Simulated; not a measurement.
# Layer-resolved density of states of 1T-CdCl₂ monolayer

The density of states of 1T-CdCl₂ monolayer, projected onto the atoms of each layer (LDA, 42 × 42 k-points in the plane). Symbols along the top name the layers, the dashed line is the valence edge. The brightest or darkest 1 % of values share one colour.

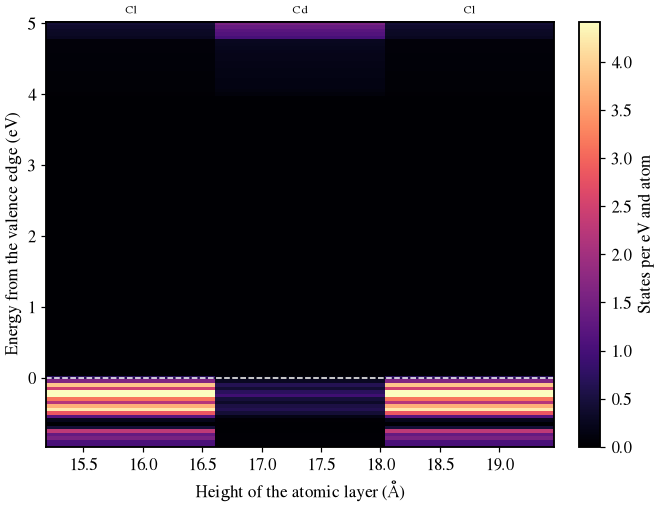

On this mesh of k-points the gap is 3.98 eV, and no layer has states in it. In the top 1 eV of the valence band the Cl layers at 15.9 and 18.7 Å have the most states per atom (2.12 per eV), in the lowest 1 eV of the conduction band the Cd layer at 17.3 Å (0.36).

Values given without a source come from calculations.

The run (SCF, bands and DOS, LDA, CdCl2, 3 atoms, k-mesh 42×42×1, cutoff 420 eV) took 44 s on 4 threads of Arm Neoverse V2, shared host.
